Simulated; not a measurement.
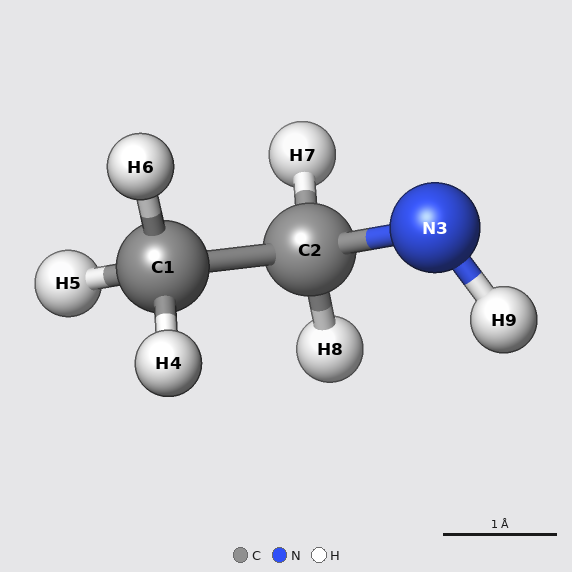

Simulated data, not a measurement (program: the program).

The view is orthographic, and the bar gives the scale. State: neutral, doublet. Geometry: moved along internal coordinates away from the minimum.

Write Cartesian coordinates in Å in the frame of the picture: x to the right, y up, z towards the viewer, origin at the mean of the atomic positions.

```xyz
9
C2H6N
C   -0.94  -0.02   0.32
C    0.36   0.13  -0.44
N    1.47   0.33   0.44
H   -0.89  -0.88   1.00
H   -1.78  -0.17  -0.36
H   -1.14   0.87   0.92
H    0.30   0.98  -1.15
H    0.54  -0.75  -1.07
H    2.08  -0.49   0.34
```

The run behind this (9 atoms in its input) needed 1.1 s of wall time on 4 threads (processor not recorded). The program was a development build.
